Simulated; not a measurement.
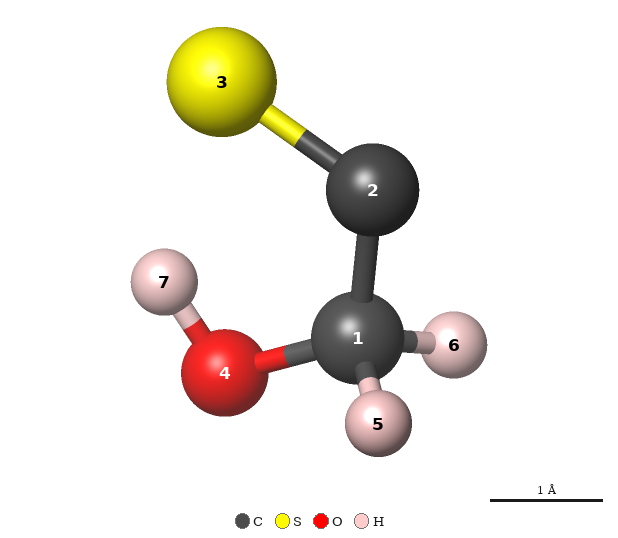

Orthographic view with a scale bar. Charge −1, singlet. Computed geometry: PBE0-D4/def2-TZVPD optimisation. No frequency run is at hand to confirm it as a minimum.

Write Cartesian coordinates in Å in the frame of the picture: x to the right, y up, z towards the viewer, origin at the mean of the atomic positions.

```xyz
7
C2H3OS
C    0.42  -0.42  -0.01
C    0.56   0.90   0.69
S   -0.79   1.87   0.53
O   -0.77  -0.74  -0.71
H    0.61  -1.19   0.76
H    1.28  -0.49  -0.70
H   -1.31   0.07  -0.57
```

Timing: the PBE0-D4/def2-TZVPD run behind this (7 atoms in its input) took 25 s (wall time) on 2 threads of Arm Neoverse V2. The host was shared, so the time is rough. The program was a development build.
